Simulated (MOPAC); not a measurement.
# S8 (cyclooctasulfur) at PM6-DH+

Aim: the vertical ionisation energy of S8 (cyclooctasulfur) at PM6-DH+, from 2 runs. 

Program for the calculation: MOPAC 23.2.5.

4 further runs of the same task are left out: 1 that didn't finish, 3 set aside as unsound or not needed.

### Step 1. The molecule

The species is S8 (8 atoms), meant as a singlet with charge 0. SMILES: `S1SSSSSSS1`. Geometry: optimised at PM6-DH+. This is one conformer, not always the lowest.

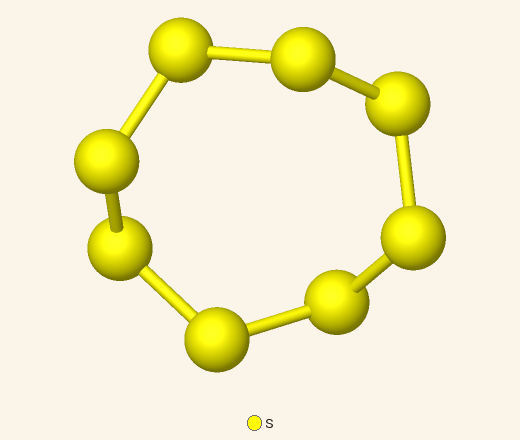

Viewed from a chosen angle; sulfur yellow.

### Step 2. The harmonic vibrations at PM6-DH+

input.mop

```
PM6-DH+ THERMO(200,600,200) FORCE AUX(PRECISION=6) T=10M THREADS=1
S8 charge 0
S1SSSSSSS1
S     -0.228495 1    -1.548832 1     1.878787 1
S      1.332545 1    -1.954638 1     0.638463 1
S      2.428052 1    -0.313591 1     0.141693 1
S      1.792796 1     0.608331 1    -1.557275 1
S      0.422038 1     2.075114 1    -1.226267 1
S     -1.504114 1     1.423198 1    -1.296770 1
S     -2.234798 1     0.839083 1     0.510105 1
S     -1.964330 1    -1.139678 1     0.899248 1
```

On the command line:

```
$ mopac input.mop
```

input.out:

```text
MOPAC v23.2.5
PM6-DH+ CALCULATION RESULTS
[...]
           Empirical Formula: S8  =     8 atoms
      MOLECULAR POINT GROUP   :   D4d
[...]
 DIPOLE           X         Y         Z       TOTAL
 POINT-CHG.     0.000    -0.000     0.000     0.000
 HYBRID         0.000    -0.000    -0.000     0.000
 SUM            0.000    -0.000    -0.000     0.000
          GRADIENT NORM =   0.02653
[...]
          ZERO POINT ENERGY       7.793 KCAL/MOL
[...]
 FREQUENCY            64.00         S 5 -- S 6         +12.5% (101.2%)      0.0%
[...]
 FREQUENCY           109.92         S 5 -- S 6         +13.0% (119.3%)      0.4%
[...]
 FREQUENCY           465.75         S 2 -- S 3         +16.6% ( 49.1%)     68.8%
[...]
 FREQUENCY           514.62         S 5 -- S 6         +15.4% ( 48.1%)     93.3%
[...]
 FREQUENCY           533.68         S 7 -- S 8         +21.1% ( 58.7%)     87.8%
[...]
 FREQUENCY           547.92         S 5 -- S 6         +12.5% ( 45.2%)     82.1%
[...]
   TEMP. (K)   PARTITION FUNCTION   H.O.F.    ENTHALPY  HEAT CAPACITY ENTROPY
                                   KCAL/MOL   CAL/MOLE    CAL/K/MOL  CAL/K/MOL
 298.00  VIB.     0.4632D+04                  5255.7828    28.9725    34.4102
         ROT.     0.2913D+06                   888.2803     2.9808    27.9839
         INT.     0.1349D+10                  6144.0631    31.9533    62.3942
         TRA.     0.3971D+28                  1480.4672     4.9680    42.5234
         TOT.                       10.798    7624.5302    36.9213   104.9175
 200.00  VIB.     0.2114D+03                  2632.9695    23.9868    23.8036
         ROT.     0.1602D+06                   596.1613     2.9808    26.7953
[...]
           FORCE CONSTANT IN CARTESIAN COORDINATES (Millidynes/A)
    ATOM   CHEMICAL       X               Y               Z
   NUMBER   SYMBOL  FORCE CONSTANT  FORCE CONSTANT  FORCE CONSTANT
      1       S        2.803512        0.318149        2.209201
      2       S        2.803263        2.207180        0.320419
      3       S        0.763530        2.358143        2.209188
      4       S        1.789819        1.155423        2.385620
      5       S        2.378738        1.745984        1.206140
      6       S        2.378170        1.213720        1.738972
      7       S        1.789476        2.335273        1.206113
      8       S        0.764005        2.181226        2.385630
[...]
 * JOB ENDED NORMALLY *
[...]
```

Wall time 0.33 s (1 thread of Arm Neoverse N1, shared host).

### Step 3. The doublet cation: a single-point energy at PM6-DH+

Changes to input.mop since step 2:

```diff
@@ -1,4 +1,4 @@
-PM6-DH+ THERMO(200,600,200) FORCE AUX(PRECISION=6) T=10M THREADS=1
-S8 charge 0
-S1SSSSSSS1
+PM6-DH+ UHF 1SCF DISP CHARGE=1 DOUBLET AUX(PRECISION=9) THREADS=1
+
+
 S     -0.228495 1    -1.548832 1     1.878787 1
```

On the command line:

```
$ mopac input.mop
```

input.out:

```text
MOPAC v23.2.5
PM6-DH+ CALCULATION RESULTS
[...]
           Empirical Formula: S8  =     8 atoms
      MOLECULAR POINT GROUP   :   D4d
[...]
     SCF FIELD WAS ACHIEVED
[...]
                              SUM =        210.79242 KCAL/MOL = FINAL HEAT OF FORMATION
          TOTAL ENERGY            =      -1387.73346 EV
          ELECTRONIC ENERGY       =      -5409.30970 EV
          CORE-CORE REPULSION     =       4021.57624 EV
          COSMO AREA              =        201.00 SQUARE ANGSTROMS
          COSMO VOLUME            =        227.98 CUBIC ANGSTROMS
          IONIZATION POTENTIAL    =         12.850336 EV
          ALPHA SOMO LUMO (EV)    =        -13.118 -6.609
          BETA  SOMO LUMO (EV)    =        -12.850 -8.364
          NO. OF ALPHA ELECTRONS  =         24
          NO. OF BETA  ELECTRONS  =         23
          MOLECULAR WEIGHT        =        256.4800         POINT GROUP:  D4d
[...]
                             CARTESIAN COORDINATES
   1    S       -0.228495000    -1.548832000     1.878787000
   2    S        1.332545000    -1.954638000     0.638463000
   3    S        2.428052000    -0.313591000     0.141693000
   4    S        1.792796000     0.608331000    -1.557275000
   5    S        0.422038000     2.075114000    -1.226267000
   6    S       -1.504114000     1.423198000    -1.296770000
   7    S       -2.234798000     0.839083000     0.510105000
   8    S       -1.964330000    -1.139678000     0.899248000
           Empirical Formula: S8  =     8 atoms
      MOLECULAR POINT GROUP   :   D4d
[...]
              NET ATOMIC CHARGES AND DIPOLE CONTRIBUTIONS
  ATOM NO.   TYPE          CHARGE      No. of ELECS.   s-Pop       p-Pop       d-Pop
    1          S           0.124897        5.8751     1.94675     3.76244     0.16592
    2          S           0.124952        5.8750     1.94675     3.76239     0.16591
    3          S           0.124984        5.8750     1.94674     3.76235     0.16593
    4          S           0.125031        5.8750     1.94674     3.76231     0.16592
    5          S           0.125004        5.8750     1.94673     3.76234     0.16592
    6          S           0.125066        5.8749     1.94673     3.76227     0.16593
    7          S           0.125056        5.8749     1.94673     3.76228     0.16594
    8          S           0.125011        5.8750     1.94674     3.76234     0.16591
 DIPOLE           X         Y         Z       TOTAL
 POINT-CHG.    -0.001     0.002    -0.002     0.003
 HYBRID         0.000    -0.001     0.000     0.001
 SUM           -0.001     0.001    -0.001     0.002
[...]
                    (S**2)  =    0.794191
[...]
 * JOB ENDED NORMALLY *
[...]
```

Wall time 0.1 s (1 thread of Arm Neoverse N1, shared host).

### Step 4. Results

At PM6-DH+:

| quantity | value |
| --- | --- |
| run 2, PM6-DH+: heat of formation | 10.8 kcal/mol |
| doublet cation: total energy | -50.99826 Eh |
| doublet cation: HOMO energy (over α and β) | -12.85 eV |
| doublet cation: LUMO energy (over α and β) | -8.36 eV |
| doublet cation: dispersion energy | -10.12 kJ/mol |
| doublet cation: heat of formation | 210.8 kcal/mol |
| doublet cation: ⟨S²⟩ | 0.794 |
| vertical ionisation energy (to the doublet cation) | 8.673 eV |

What this shows: The vertical ionisation energy comes to 8.67 eV (837 kJ/mol).
